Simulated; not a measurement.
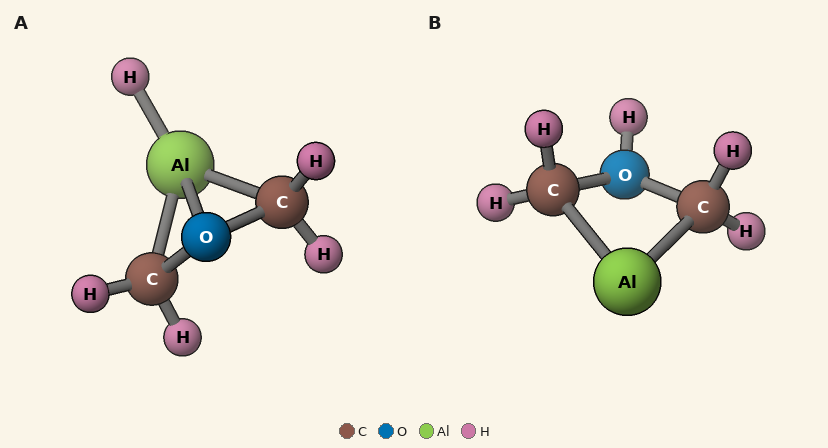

2 stationary structures of one formula. Geometries: PBE0-D4/def2-TZVP. Electronic energies: ωB97M-V/def2-TZVPP, without zero-point energy. No frequency run is at hand to confirm each as a minimum. Each is one conformer, not always the lowest.

Question: Which structure is the most stable?

Answer: A is lowest; B lies 44.6 kcal/mol above it.

Run times: of two timed runs behind this (wB97M-V/def2-TZVPP), the shorter took 8.5 s of wall time and the longer 9 s, on 2 threads of Arm Neoverse V2. Shared hosts; development build.
